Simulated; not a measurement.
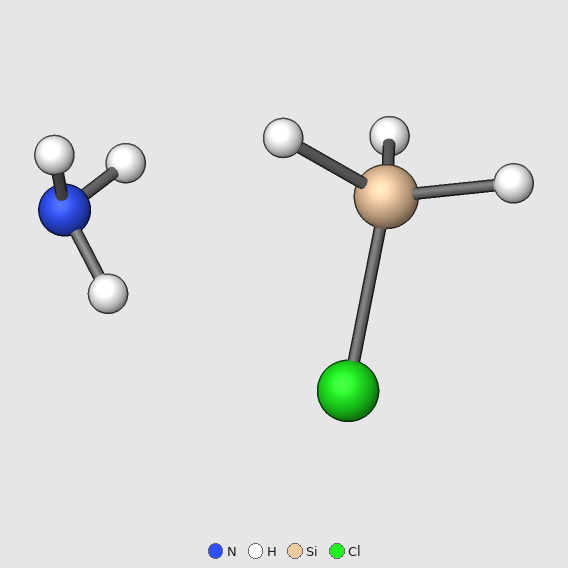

Sticks follow a distance rule. Harmonic vibrations computed with RKS PBE0-D4/def2-TZVP at a stationary point of the same level.

### How many imaginary frequencies does it have?

A minimum: no imaginary frequency, and the lowest mode lies at 39 cm⁻¹.

### How many vibrational modes are there, and where do they lie?

21 modes: 39, 62, 76, 116, 141, 174, 549, 654, 654, 940, 941, 950, 1002, 1664, 1668, 2248, 2261, 2262, 3505, 3636, 3640 cm⁻¹.

A run of the PBE0-D4/def2-TZVP vibrational analysis behind this (9 atoms in its input) needed 47 s of wall time on 4 threads of Arm Neoverse V1. The host was shared, and the program was a development build.
